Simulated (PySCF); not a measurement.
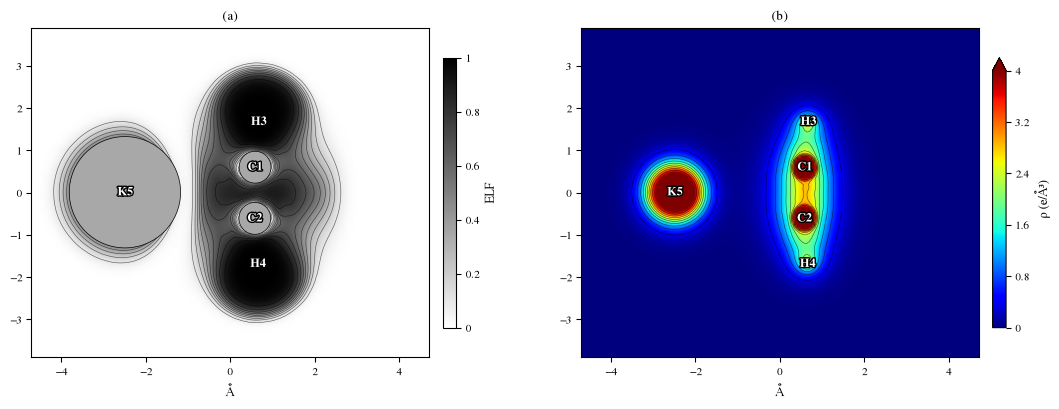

Figure. C2H2K (charge +1). (a) ELF; (b) electron density on the molecular plane. Grey discs cover the atomic cores in the ELF map.

Geometry: PBE0-D3(BJ)/def2-SVPD.

Level of theory: PySCF 2.14.0, wB97M-D3(BJ)/def2-TZVPD, SCF density, gas phase.

Input

```
{"job": {"kind": "inter", "xc": "wB97M-D3(BJ)", "basis": "def2-TZVPD", "pairs": false}, "charge": 1, "multiplicity": 1, "parts": [{"atoms": "0-3", "charge": 0, "multiplicity": 1}, {"atoms": "4-4", "charge": 1, "multiplicity": 1}]}
C     -0.592780     0.019357    -0.229102
C      0.531289    -0.034494     0.219354
H     -1.562929     0.067146    -0.695849
H      1.556348    -0.082670     0.548632
K     -1.169098    -0.018196     2.855097
```

Run with:

```sh
OMP_NUM_THREADS=1 python cluster_run.py task.json out
```

Describe what can be read from this map.

Answer.
- The plane passes through C, H and K nuclei.
- C–C (1.21 Å): ρ is about 2.8 e/Å³ halfway; the ELF peaks at about 0.85 between the atoms (a short, multiple covalent bond).
- C–K (3.14 Å): ρ is about 0.07 e/Å³ halfway; the ELF peaks at about 0.75 in the valence shell of C, 0.9 Å from its nucleus, and is about 0.05 at the midpoint.
- C–H (1.08 Å): the density is about 2.1 e/Å³ at the midpoint; the ELF climbs to about 1 towards the hydrogen, as it does in any bond to H: an ordinary covalent bond to hydrogen.

Time and hardware: the PySCF run behind this (5 atoms in its input) needed 16 s (wall time) on one thread of Arm Neoverse V1, with a peak memory of 0.48 GiB. The host was shared with other jobs.
